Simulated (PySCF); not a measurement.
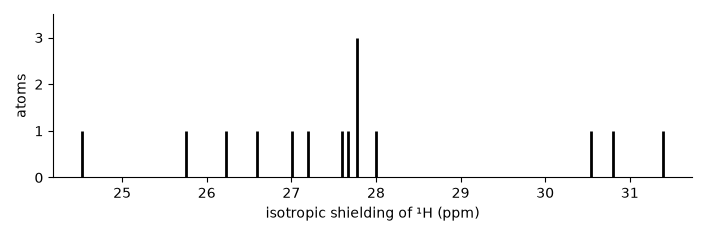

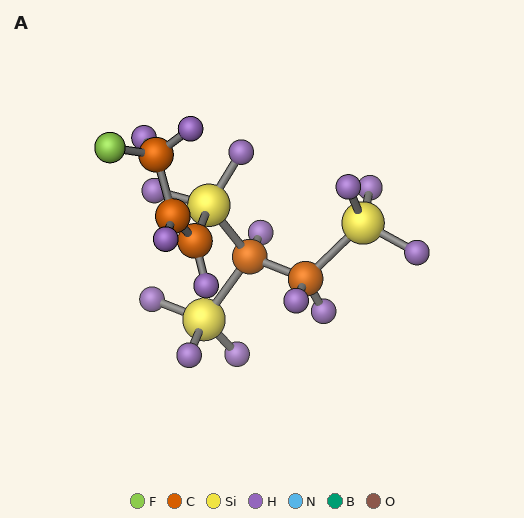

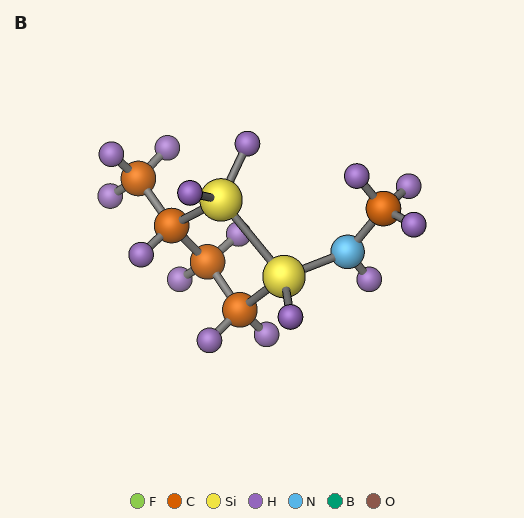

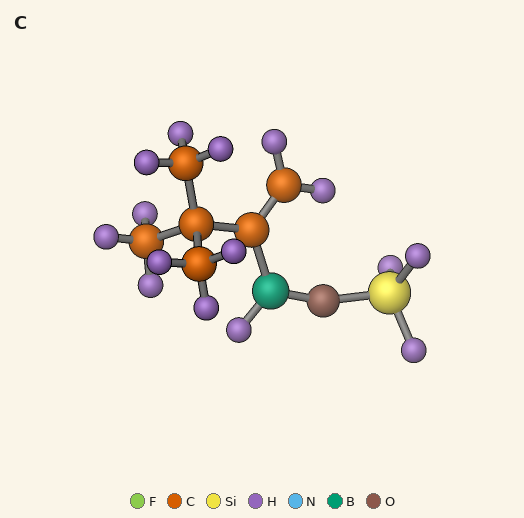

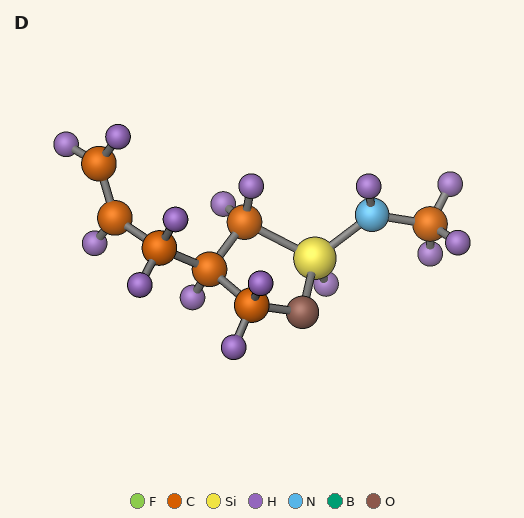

The sticks are computed shieldings of one of the molecules, for one fixed geometry (GFN2-xTB) with near-equal lines merged to their mean. Low shielding means a high chemical shift. Method: GIAO PBE0/pcSseg-1 NMR shielding, non-relativistic, gas phase (PySCF 2.14.0).

Question: Which molecule gives this pattern?

Answer: A, `FC/C=C\[SiH2][C@H]([SiH3])C[SiH3]`. Its 15 H atoms give lines at 24.53, 25.75, 26.23, 26.59, 27.01, 27.20, 27.60, 27.67, 27.78 (3 atoms), 28.00, 30.54, 30.81, 31.39 ppm.

The geometry is semi-empirical. Around B, Si such bond lengths and angles can be off by a tenth of an ångström or more and by several degrees, and values that hang on the shape move with them.

Timing: 4 timed runs behind this (PBE0/pcSseg-1 NMR shielding; inputs of 23 to 25 atoms) needed 88 s to 2.4 min of wall time each, on one thread of Arm Neoverse N1. The hosts were shared with other jobs.
